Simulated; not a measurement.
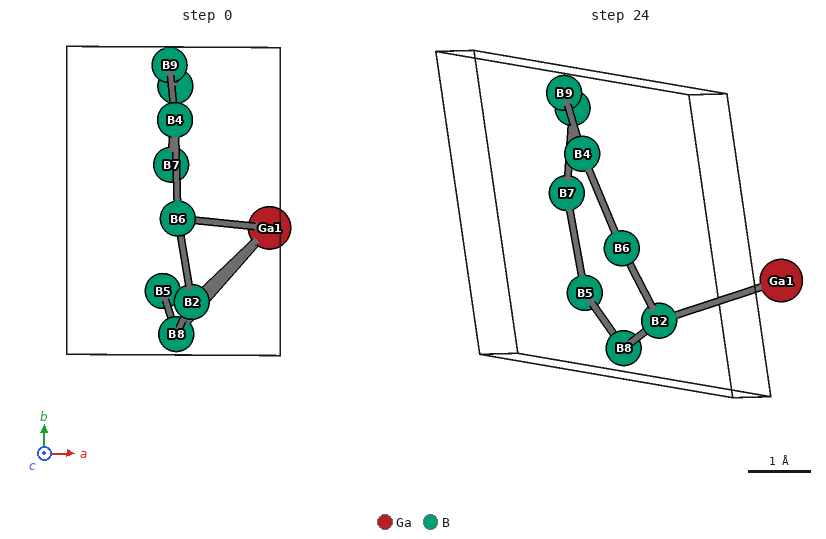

The structure of a crystal of GaB8 (a generated structure, set up in P1) (coarse preliminary run) before (left) and after (right) a relaxation, at one scale.

The picture is a ball-and-stick view of the cell of the calculation, reduced to other axes, seen along the c axis. Lengths and directions refer to the drawn axes.

Computed with DFT PBE, scalar-relativistic, plane waves, PAW.

Input file:
```yaml
crystal:
  lattice:
    - [-0.0371905247, 0.040261241, 3.4566203077]
    - [2.9993982054, -4.8250908013, -0.0872415807]
    - [2.9012148336, 4.7647835418, 0.0240797055]
  atoms:
    - { symbol: Ga, position: [-0.0510778479, 0.4538298467, 0.4144104129] }
    - { symbol: B, position: [0.5849160881, 0.1735197657, 0.1726204488] }
    - { symbol: B, position: [0.5082129163, 0.856399197, 0.8730748329] }
    - { symbol: B, position: [0.5066807734, 0.278375962, 0.7630576848] }
    - { symbol: B, position: [0.4493567822, 0.7123846634, 0.207593106] }
    - { symbol: B, position: [0.519746412, 0.106146663, 0.4428488081] }
    - { symbol: B, position: [0.4885407411, 0.8909994822, 0.6177909887] }
    - { symbol: B, position: [0.5124893732, 0.4158905535, 0.0677427436] }
    - { symbol: B, position: [0.4811347617, 0.6124538664, 0.9408609743] }
basis:
  ecutwfc: 420
kpoints:
  mp_grid: { grid: [6, 4, 4] }
hamiltonian:
  xc: pbe
scf:
  occupations: { method: gaussian, width: 0.2 }
  lower_state_search: "off"
output:
  forces: true
  stress: true
  eigenvalues: true
relax:
  adjacent_minimum: "off"
  f_tol: 0.025
  max_steps: 60
  cell: { stress_tol: 0.25 }
```

Launched with:
```bash
dft run input.yaml --threads 1 --pin off --max-ram 2560MiB --backend cpu --events-out ev --progress --plain --runs-dir out
```

Describe what moved and what it gained.

Answer. Over 19 accepted moves (24 points after the start) the energy falls by 539 meV per atom. Largest force component: 14 eV/Å at the start, 0.02 eV/Å at the end. Pressure: 10.57 GPa at the start and 0.05 GPa at the end. The line search rejected the trial steps at points 9, 17 of the run, counted from 0. The SCF was repeated 3 times at an unchanged geometry on a basis and grid sized afresh for the cell, which shifted the energy by 10.0 meV per atom at most. The largest move relative to the cell is that of Ga1, 1.02 Å roughly along [3 0 1]. By element the largest moves are Ga 1.02 Å, B 0.36 Å. The drawn cell changes as follows: a 3.457 → 4.178 Å (+20.9 %), b 5.579 → 5.516 Å (−1.1 %), c 5.682 → 5.506 Å (−3.1 %), α 63.2° → 64.7°, β 88.2° → 77.1°, γ 89.5° → 103.0°; the volume changes by +6.6 %. Near-neighbour distances that change, for instance: Ga1–B4 3.229 → 2.325 Å, Ga1–B9 3.229 → 2.431 Å, Ga1–B3 3.171 → 2.554 Å, Ga1–B8 2.391 → 2.999 Å. New near contacts form: B5–B7 (2.05 → 1.67 Å). Bond angles that change, for instance: Ga1–B2–B3 148.6° → 113.4°, Ga1–B2–B8 79.6° → 103.5°, Ga1–B2–B6 84.4° → 103.6°. The space group, which depends on the tolerance, stays P1 (No. 1). Cost: 8 min on 1 thread of Intel(R) Xeon(R) Processor @ 2.70GHz (shared host), peak memory 0.45 GiB.
